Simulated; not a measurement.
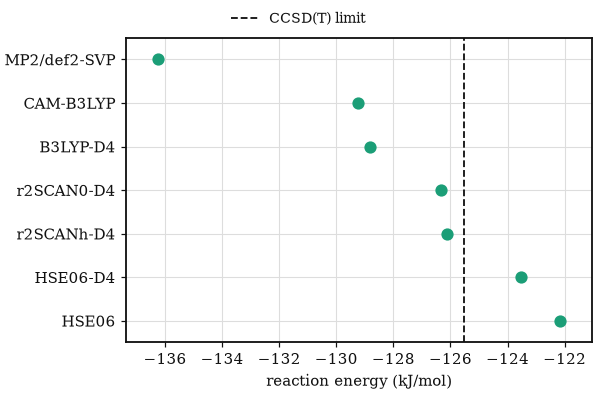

Electronic reaction energy of CH₅B₂F (BCBF) + C₂H₇N (CNC) → C₂H₇BFN (CN(C)BF) + CH₅B (BC) (SMILES in brackets) at several levels (functionals in def2-TZVPP unless a basis is named), isolated molecules at PBE0-D4 triple-zeta geometries, minima by their frequencies, no zero-point or thermal terms. The line is frozen-core CCSD(T) at the basis limit (MP2 extrapolated from triple and quadruple zeta, plus CCSD(T) less MP2 in a smaller set). No dispersion term is added to CAM-B3LYP and HSE06. The distance of MP2/def2-SVP to the limit includes basis error.

What range do the values span, the line included?

From −136.2 kJ/mol (MP2/def2-SVP) to −122.2 kJ/mol (HSE06).

Give the values.

| level | kJ/mol | less CCSD(T) limit |
| --- | --- | --- |
| MP2/def2-SVP | −136.2 | −10.7 |
| CAM-B3LYP | −129.2 | −3.7 |
| B3LYP-D4 | −128.8 | −3.3 |
| r2SCAN0-D4 | −126.3 | −0.8 |
| r2SCANh-D4 | −126.1 | −0.6 |
| HSE06-D4 | −123.5 | 2.0 |
| HSE06 | −122.2 | 3.4 |
| CCSD(T) limit | −125.5 | 0.0 |

Caveats: one conformer of each flexible molecule.
